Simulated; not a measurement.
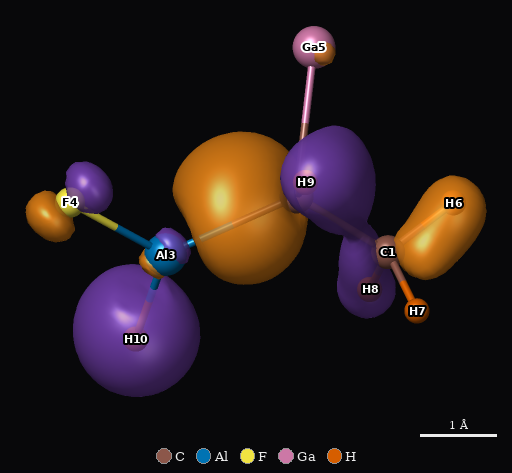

The picture shows: C$_{2}$H$_{5}$AlFGa. The HOMO−1 at ±0.15 Å⁻³ᐟ² (orange and purple are the two phases), seen at a tilt.

Geometry: PBE0-D3(BJ)/pcseg-1.

Method: isolated molecule in a Gaussian basis; Kohn-Sham density functional theory, functional PBE0.

The calculation's input:

```
crystal:
  periodic: [false, false, false]
  atoms:
    - {symbol: C, position_ang: [0.500218, -1.819306, 0.075565]}
    - {symbol: C, position_ang: [0.204711, -0.433665, -0.523881]}
    - {symbol: Al, position_ang: [-1.501808, -0.153070, -1.350029]}
    - {symbol: F, position_ang: [-1.889288, 1.433166, -1.764207]}
    - {symbol: Ga, position_ang: [1.873785, 0.018840, -1.675279]}
    - {symbol: H, position_ang: [1.577912, -2.066234, 0.130649]}
    - {symbol: H, position_ang: [0.123840, -1.916931, 1.102256]}
    - {symbol: H, position_ang: [0.038149, -2.625314, -0.510213]}
    - {symbol: H, position_ang: [0.341315, 0.378268, 0.220366]}
    - {symbol: H, position_ang: [-2.524085, -1.271849, -1.819701]}
basis:
  gaussian: {orbitals: def2-TZVPD}
hamiltonian: {xc: {name: PBE0}}
output: {forces: true, orbitals: {seedname: orbitals}}
```

Launched as:

```sh
dft run input.yaml --threads 2 --pin off --max-ram 4350MiB --events-out events.jsonl --progress --plain --runs-dir runs
```

Question: Where does this orbital lie, and at what energy?

Answer: By Hirshfeld shares it lies mainly on C2 (about 30 %), Al3 (about 20 %), H10 (about 15 %), Ga5 (about 10 %) and C1 (about 5 %). Its energy is −8.09 eV.

The run behind this (10 atoms in its input) took 10 s (wall time) on 2 threads of Arm Neoverse V2. The host was shared with other jobs. The program was a development build.
